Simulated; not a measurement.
System: Cu (slab).

The calculation's input:

```
crystal:
  lattice:
    - [5.112382028, 0.0, 0.0]
    - [2.556191014, 4.4274527101, 0.0]
    - [0.0, 0.0, 28.4356061156]
  atoms:
    - { symbol: Cu, position: [0.1666666667, 0.1666666667, 0.3165045951] }
    - { symbol: Cu, position: [0.6666666667, 0.1666666667, 0.3165045951] }
    - { symbol: Cu, position: [0.1666666667, 0.6666666667, 0.3165045951] }
    - { symbol: Cu, position: [0.6666666667, 0.6666666667, 0.3165045951] }
    - { symbol: Cu, position: [-0.1666666667, 0.3333333333, 0.3899027571] }
    - { symbol: Cu, position: [0.3333333333, 0.3333333333, 0.3899027571] }
    - { symbol: Cu, position: [-0.1666666667, 0.8333333333, 0.3899027571] }
    - { symbol: Cu, position: [0.3333333333, 0.8333333333, 0.3899027571] }
    - { symbol: Cu, position: [0.0, 0.0, 0.463300919] }
    - { symbol: Cu, position: [0.5, 0.0, 0.463300919] }
    - { symbol: Cu, position: [0.0, 0.5, 0.463300919] }
    - { symbol: Cu, position: [0.5, 0.5, 0.463300919] }
    - { symbol: Cu, position: [0.1666666667, 0.1666666667, 0.536699081] }
    - { symbol: Cu, position: [0.6666666667, 0.1666666667, 0.536699081] }
    - { symbol: Cu, position: [0.1666666667, 0.6666666667, 0.536699081] }
    - { symbol: Cu, position: [0.6666666667, 0.6666666667, 0.536699081] }
    - { symbol: Cu, position: [-0.1666666667, 0.3333333333, 0.6100972429] }
    - { symbol: Cu, position: [0.3333333333, 0.3333333333, 0.6100972429] }
    - { symbol: Cu, position: [-0.1666666667, 0.8333333333, 0.6100972429] }
    - { symbol: Cu, position: [0.3333333333, 0.8333333333, 0.6100972429] }
    - { symbol: Cu, position: [0.0, 0.0, 0.6834954049] }
    - { symbol: Cu, position: [0.5, 0.0, 0.6834954049] }
    - { symbol: Cu, position: [0.0, 0.5, 0.6834954049] }
    - { symbol: Cu, position: [0.5, 0.5, 0.6834954049] }
scf:
  occupations: { method: gaussian, width: 0.1 }
output:
  forces: true
  write_density: true
  write_potential: true
  elf: true
  volumetric_format: npy
hamiltonian:
  xc: pbe
kpoints:
  mp_grid: { grid: [6, 6, 1] }
efield:
  axis: 3
  dipole_correction: true
relax:
  f_tol: 0.02
  max_steps: 80
  constraints: [{ sites: [0, 1, 2, 3, 4, 5, 6, 7, 8, 9, 10, 11, 12, 13, 14, 15] }]
```

Command:

```sh
dft run input.yaml --threads 8 --pin off --max-ram 12288MiB --backend cpu --events-out ev --progress --plain --runs-dir out
```

The fields are those of the relaxed geometry.

Computed without spin polarisation.

These are results of DFT PBE, scalar-relativistic, plane waves, PAW, not measurements.

What will maps of the valence pseudo-density and electron localisation function show?

Cu–Cu (2.56 Å): the density is about 0.27 e/Å³ at the midpoint; the ELF is about 0.20 at the midpoint; no localised pair shows between them.

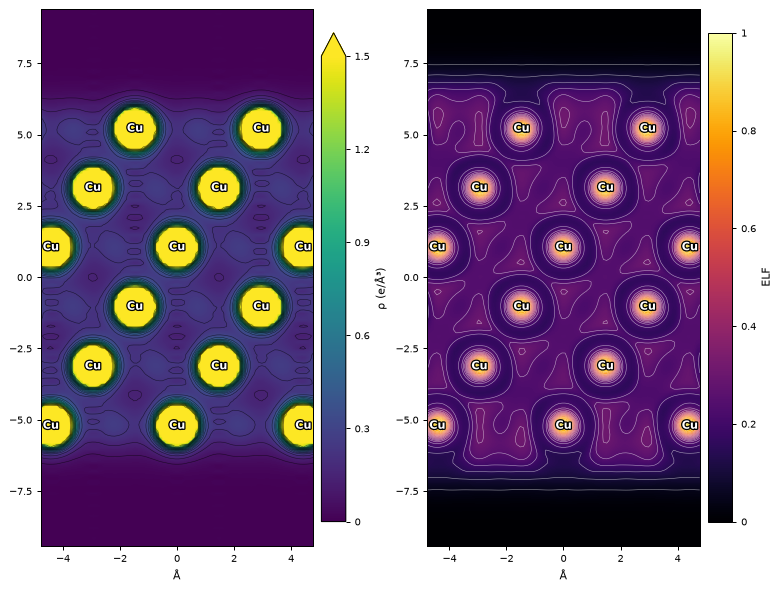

Computed valence pseudo-density and electron localisation function on the (11̄0) plane of the calculation cell, a cut from vacuum to vacuum, in this order. 

Core electrons are frozen (PAW), and the valence fields are smoothed inside the atomic spheres.

Run time: the PBE relaxation behind this (24 atoms in its input) took 72 s (wall time) on 8 threads of Arm Neoverse V1, with a peak memory of 6.3 GiB. The host was shared with other jobs. The program was a development build.
